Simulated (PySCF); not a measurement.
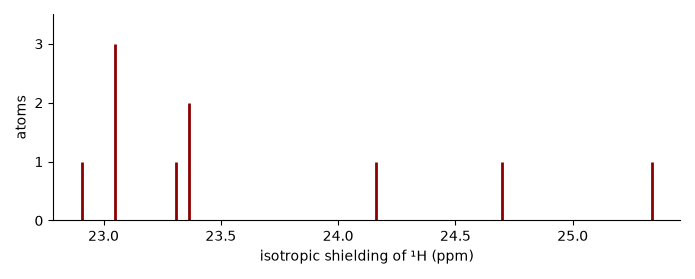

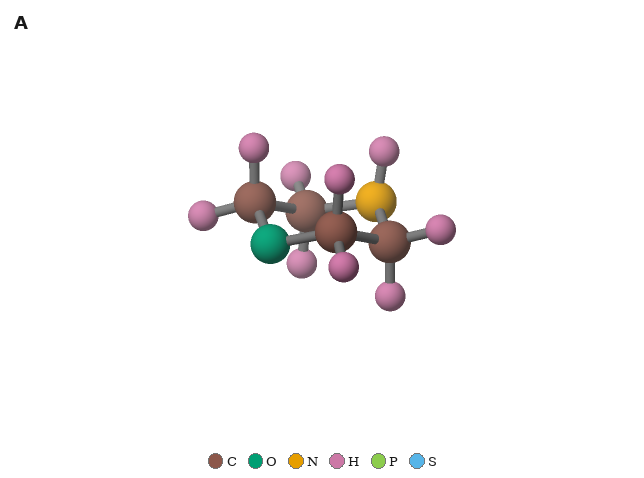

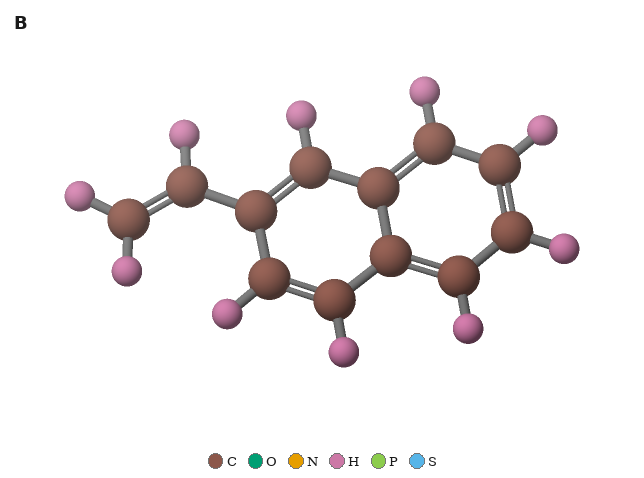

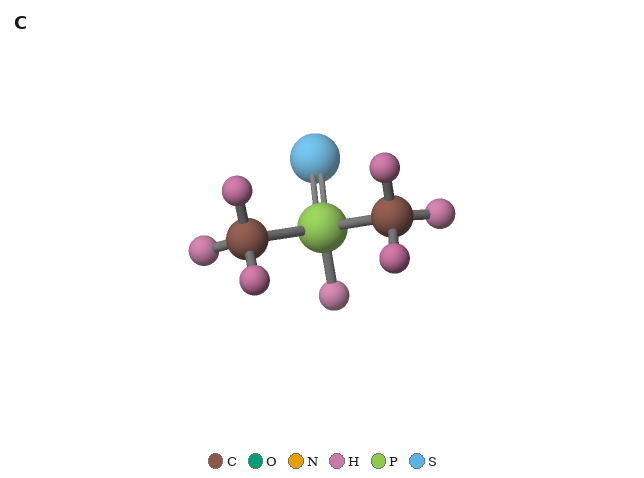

The sticks are computed shieldings of one of the molecules, for one fixed geometry (PBE0-D3(BJ)/def2-SVP) with near-equal lines merged to their mean. Low shielding means a high chemical shift. Method: GIAO PBE0/pcSseg-1 NMR shielding, non-relativistic, IEF-PCM acetonitrile (PySCF 2.14.0).

Question: Which molecule gives this pattern?

Answer: B, `C=Cc1ccc2ccccc2c1`. Its 10 H atoms give lines at 22.91, 23.05 (3 atoms), 23.31, 23.37 (2 atoms), 24.16, 24.70, 25.34 ppm.

Cost: 3 timed runs behind this (PBE0/pcSseg-1 NMR shielding; inputs of 11 to 22 atoms) took 10 to 52 s of wall time each, on one thread of various Arm Neoverse and Intel Xeon processors. The hosts were shared with other jobs, which can slow a run.
